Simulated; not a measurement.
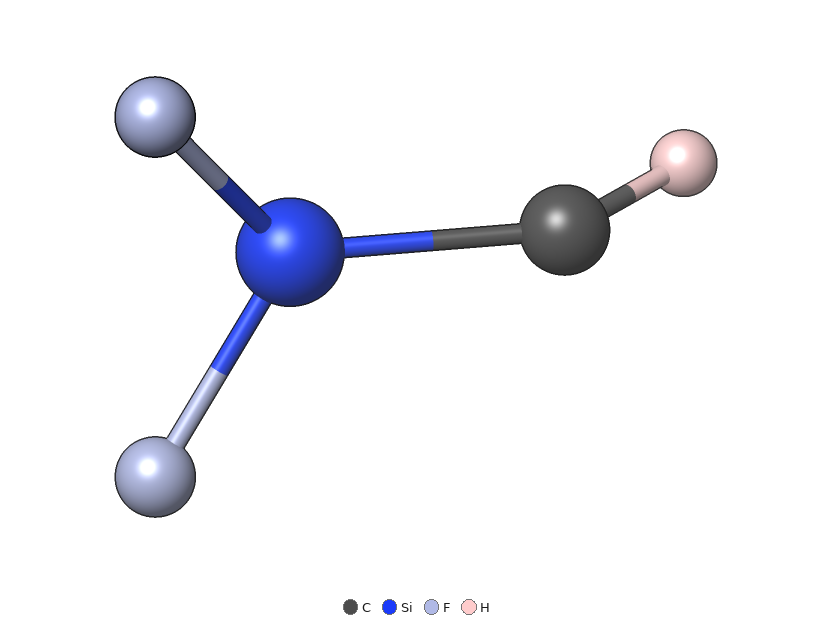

The picture shows a molecular structure as a ball-and-stick model. Every bond is drawn as one stick, whatever its order.

The species is neutral and a spin doublet. Computed geometry: PBE-D4/def2-SVP optimisation. No frequency run is at hand to confirm it as a minimum.

Question: Which formula does it have?

Answer: CHF₂Si, 5 atoms: 1 carbon, 1 hydrogen, 2 fluorine and 1 silicon.

Question: How many sets of symmetry-equivalent atoms are there?

Answer: 4: 1 C, 1 Si, 2 F, 1 H.

Timing: the calculation behind this (5 atoms in its input) took 35 s (wall time) on 2 threads of Arm Neoverse V2. The host was shared, so the time is rough. The program was a development build.
